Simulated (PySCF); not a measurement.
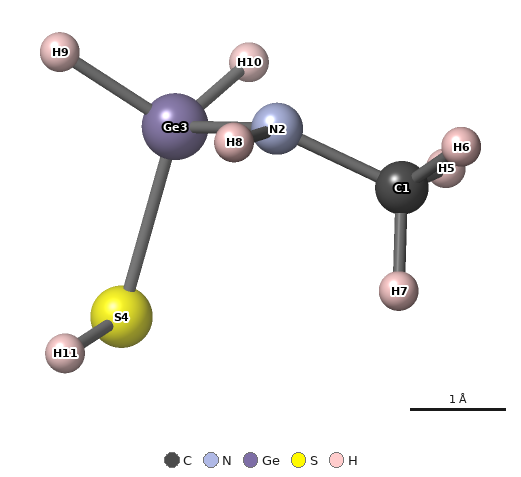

Figure 1. The input geometry (ball-and-stick view, seen at a tilt; atoms are numbered from 1 in the order of the input). Sticks mark near contacts. Bond lengths as drawn: C–H 1.09 to 1.10 Å, C–N 1.45 Å, Ge–H 1.50 to 1.51 Å, Ge–N 1.81 Å, Ge–S 2.23 Å, H–N 1.01 Å and H–S 1.33 Å.

## CH7GeNS: NMR shielding calculation

CH7GeNS, SMILES C[NH][GeH2][SH], computed with GIAO wB97X-D/6-311G** NMR shielding, non-relativistic, IEF-PCM chloroform (PySCF 2.14.0).

The geometry comes from this level: GFN2-xTB. It belongs to a series of runs on one base structure; here: solvent chloroform; wB97X-D/6-311G**. Figures and captions count atoms from 1; the log counts them from 0 in places.

What the program printed:
```
coarse grid: 41336 points
cycle   1  E = -2572.2315760481  dE = -1.697e+00  |g| = 1.588e+00  |ddm| = 2.483e+00
cycle   2  E = -2572.2307212256  dE =  8.548e-04  |g| = 1.085e+00  |ddm| = 8.414e-01
cycle   3  E = -2572.3116661609  dE = -8.094e-02  |g| = 3.383e-01  |ddm| = 5.101e-01
cycle   4  E = -2572.3202616391  dE = -8.595e-03  |g| = 2.191e-02  |ddm| = 1.171e-01
cycle   5  E = -2572.3203654976  dE = -1.039e-04  |g| = 7.496e-03  |ddm| = 2.449e-02
cycle   6  E = -2572.3203767693  dE = -1.127e-05  |g| = 2.960e-03  |ddm| = 8.689e-03
cycle   7  E = -2572.3203788792  dE = -2.110e-06  |g| = 6.316e-04  |ddm| = 3.066e-03
final grid: 84592 points
cycle   8  E = -2572.3200831505  dE = -1.205e-06  |g| = 6.760e-04  |ddm| = 2.855e-03
cycle   9  E = -2572.3200831766  dE = -2.615e-08  |g| = 6.684e-04  |ddm| = 9.154e-04
cycle  10  E = -2572.3200832569  dE = -8.031e-08  |g| = 8.806e-05  |ddm| = 4.008e-04
cycle  11  E = -2572.3200832598  dE = -2.857e-09  |g| = 3.092e-05  |ddm| = 1.514e-04
cycle  12  E = -2572.3200832602  dE = -4.561e-10  |g| = 1.084e-05  |ddm| = 7.380e-05
```

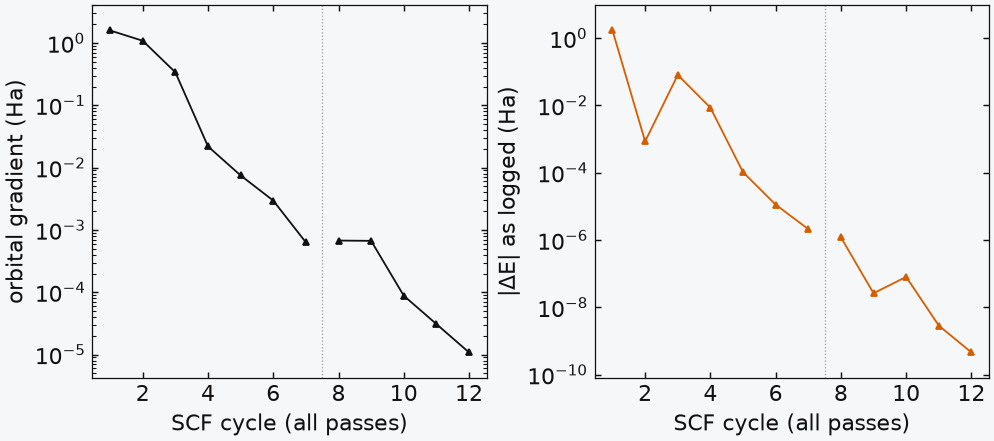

Figure 2. Convergence of the self-consistent field: orbital gradient and size of the energy change against the SCF cycle. The dotted line marks the change from a coarse to the final integration grid. The first 7 cycles use a coarse grid, the final grid takes over at cycle 8, and the field converges after 12 cycles in all.

```
converged SCF energy = -2572.3200832602

GIAO shielding tensors (ppm)
atom      isotropic    diamagn.    paramagn.     s11        s22        s33       span
  0 C      156.576     243.690     -87.114    135.741    144.140    189.848     54.107
  1 N      237.234     319.415     -82.181    220.734    234.013    256.955     36.221
  2 Ge    1364.979    2756.710   -1391.731   1180.800   1400.324   1513.814    333.014
  3 S      729.185    1056.929    -327.744    620.184    694.153    873.218    253.035
  4 H       29.601      30.142      -0.540     25.416     27.760     35.628     10.212
  5 H       29.158      28.967       0.190     24.078     26.717     36.677     12.599
  6 H       29.139      29.881      -0.742     23.835     27.662     35.919     12.083
  7 H       31.397      32.584      -1.187     22.325     29.932     41.934     19.609
  8 H       26.740      29.200      -2.460     19.264     22.422     38.534     19.270
  9 H       27.112      29.647      -2.535     20.115     22.592     38.628     18.513
 10 H       31.632      30.968       0.664     23.678     28.053     43.165     19.487
```

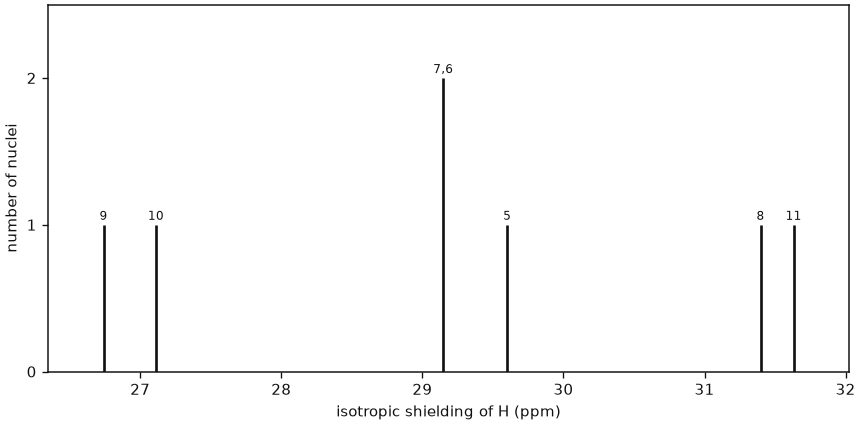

Figure 3. Isotropic shieldings of the hydrogen nuclei in this fixed geometry, labelled by atom number; shielding grows to the right, so chemical shift grows to the left. The least shielded is H9 (26.7 ppm), the most shielded H11 (31.6 ppm).

This output came from the following input.

The input:
```
{"job": {"kind": "nmr", "xc": "wB97X-D", "basis": "6-311G**", "solvent": "chloroform", "pop": false}, "charge": 0, "multiplicity": 1}
C     -1.550240    -0.369107     0.267783
N     -0.606332     0.406879    -0.518158
Ge     1.064329     0.774508     0.080830
S      2.338046    -1.002068     0.517124
H     -1.438569    -0.088647     1.314881
H     -2.569162    -0.137106    -0.046036
H     -1.395874    -1.450685     0.184855
H     -0.697272     0.196728    -1.502811
H      1.679494     1.641594    -0.985038
H      0.899944     1.494534     1.386568
H      2.281060    -1.463958    -0.725962
```

The first line tells a small driver script what to run in PySCF; the rest is the geometry in Å.

Launched with:
```bash
OMP_NUM_THREADS=1 python <driver script> task.json out
```

Key numbers:

- outcome: converged
- total energy: −2572.320083 hartree
- HOMO: −8.46 eV
- LUMO: 2.11 eV
- dipole moment: 2.45 D
- isotropic shielding, C: 156.6 ppm
- isotropic shielding, N: 237.2 ppm
- isotropic shielding, Ge: 1365.0 ppm
- isotropic shielding, S: 729.2 ppm
- isotropic shielding, H: 26.7 to 31.6 ppm
- hardware: 1 CPU thread, shared host
- wall time: 13 s
- peak memory: 0.87 GiB

Remarks:

Settings chosen away from the usual ones: solvent chloroform; wB97X-D/6-311G**. Spin–orbit coupling is left out, which matters for the heavy atoms.

Hardware: one thread of Arm Neoverse V2. The machine was shared with other jobs.
